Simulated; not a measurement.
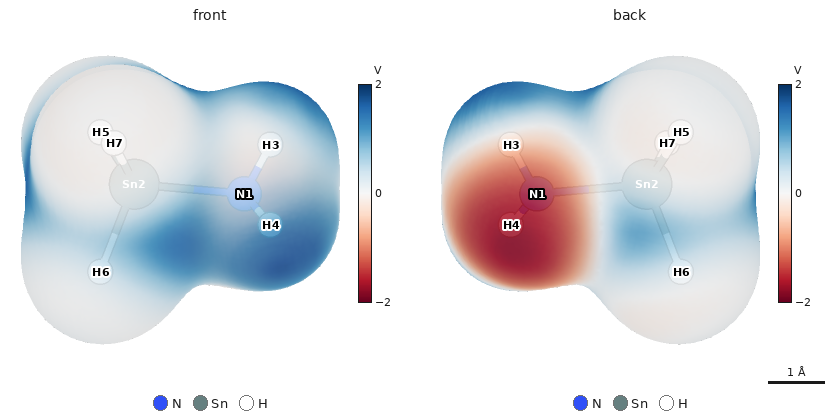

Figure 1: H5NSn (SMILES [NH2][SnH3]). The electrostatic potential painted on the density surface at 0.002 e/bohr³, seen from the front and from behind; red is negative and blue positive.

Geometry: PBE0-D4/def2-TZVP; core potentials replace the inner electrons of Sn.

Level of theory: RKS PBE0-D4/def2-TZVPP.

```xyz
7

N    -0.4996   -1.1833    0.1166
Sn    0.1368    0.7304   -0.1356
H    -0.0018   -1.8445   -0.4665
H    -0.4137   -1.5049    1.0727
H    -0.1158    1.0928   -1.7817
H    -0.8363    1.6844    0.8880
H     1.7917    0.9571    0.2609
```

Question: Where is the surface potential most negative and most positive?

Answer: The most negative region (about −1.7 V) lies over N1, the most positive (about +1.6 V) over Sn2, H3 and H4. N1 is a likely acceptor of a hydrogen bond.

Cost: a run of the PBE0-D4/def2-TZVPP single point behind this (7 atoms in its input) took 1.9 s on 2 threads (processor not recorded). The program was a development build.
